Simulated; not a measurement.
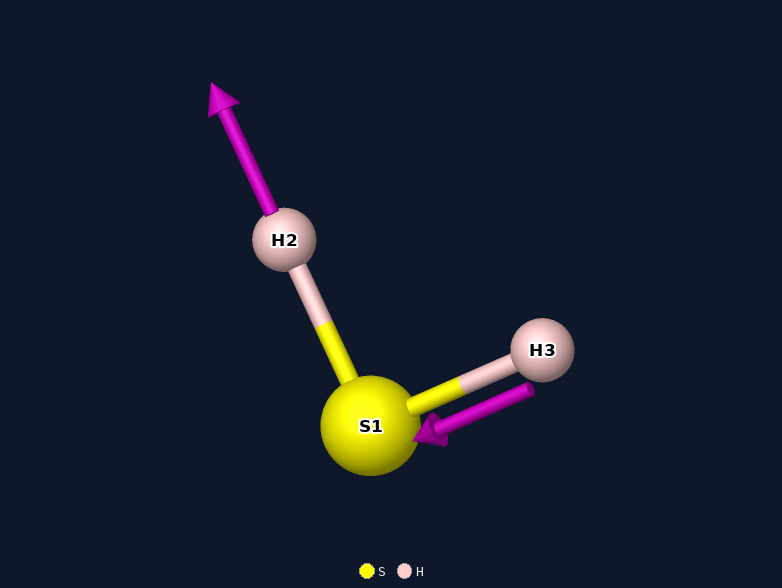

The arrows show one normal mode. Harmonic vibrations computed with RKS PBE0-D4/def2-TZVP at a stationary point of the same level.

Question: What kind of motion is it?

Answer: Mostly out-of-phase stretching of 2 S–H bonds.

Question: At what wavenumber does it lie?

Answer: 2740 cm⁻¹; it is mode 3 of 3 counted from the lowest.

Timing: the PBE0-D4/def2-TZVP vibrational analysis behind this (3 atoms in its input) took 1.7 s (wall time) on 2 threads (processor not recorded). The program was a development build.
